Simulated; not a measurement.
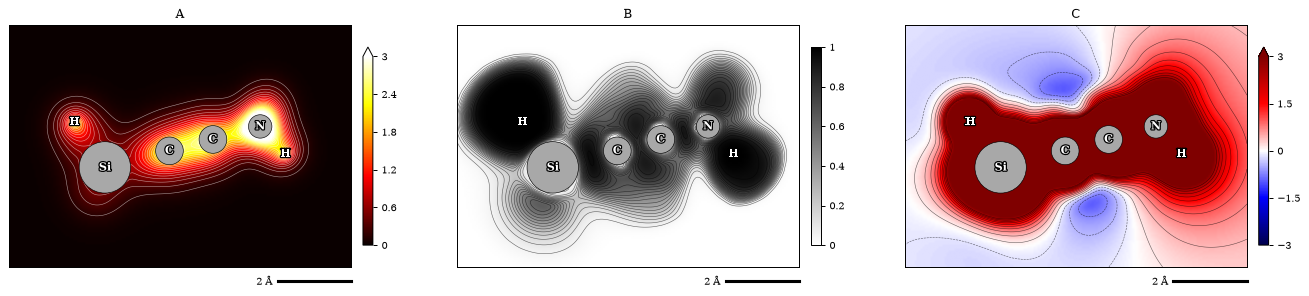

C$_{2}$H$_{5}$NSi (SMILES NC#C[SiH3]): 3 fields on the plane of atoms C2, N1 and H6, with unlabelled colour scales. Grey discs cover the atomic cores.

Method: RKS PBE0-D4/def2-SVP.

```xyz
9

N     0.0212    2.3399   -0.7218
C    -0.0192    1.0944   -0.2438
C    -0.0479   -0.0623    0.1557
Si   -0.0803   -1.7807    0.7414
H     0.8121    2.9120   -0.4472
H    -0.8566    2.8465   -0.7575
H     1.3165   -2.3057    0.8234
H    -0.8617   -2.6444   -0.1960
H    -0.7027   -1.8924    2.0970
```

> The panels show electron density, electron localisation function and electrostatic potential in some order. Assign them.

Panel A: electron density. Panel B: electron localisation function. Panel C: electrostatic potential (strongly positive close to the atoms, with negative regions outside electron-rich atoms). From the grid: C–C (1.22 Å): the density is about 2.6 e/Å³ at the midpoint; the ELF peaks at about 0.85 between the atoms; a short, multiple covalent bond. C–N (1.33 Å): the density is about 2.4 e/Å³ at the midpoint; the ELF peaks at about 0.90 between the atoms (localised, covalent bonding).

The PBE0-D4/def2-SVP relaxation behind this (9 atoms in its input) took 29 s of wall time on one thread of Intel Xeon at 2.7 GHz, with a peak memory of 0.17 GiB. Launch command: `dft run input.yaml --threads 1 --pin off --max-ram 2048MiB --backend cpu --events-out ev --progress --plain --runs-dir out`. The host was shared, so the time is rough. The program was a development build.
